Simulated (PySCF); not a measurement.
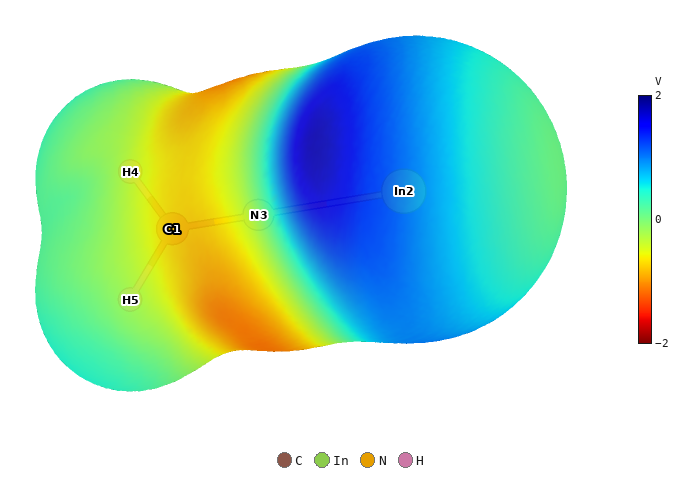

Figure. CH2InN (SMILES C=[N][In]). The electrostatic potential painted on the density surface at 0.002 e/bohr³, seen at a tilt; red is negative and blue positive.

Geometry: PBE-D3(BJ)/def2-SVP; core potentials replace the inner electrons of In.

These are results of PySCF 2.14.0, Gaussian-basis quantum chemistry of an isolated molecule with PySCF, energy and nuclear gradient, functional PBE0, not measurements.

```xyz
5

C     0.3532   -0.6657   -0.7389
In   -1.0906    2.1935    0.3741
N    -0.1835    0.3958   -0.3269
H     1.0485   -1.2931   -0.1117
H     0.1861   -1.0870   -1.7708
```

Question: Which sites attract a positive test charge, and which a negative one?

Answer: A positive charge is drawn to the negative regions and a negative charge to the positive ones. The most negative region (about −1.1 V) lies over N3, the most positive (about +1.7 V) over In2. N3 is a likely acceptor of a hydrogen bond.

The PySCF run behind this (5 atoms in its input) took 9.9 s (wall time) on 2 threads of Arm Neoverse V2. The host was shared, so the time is rough.
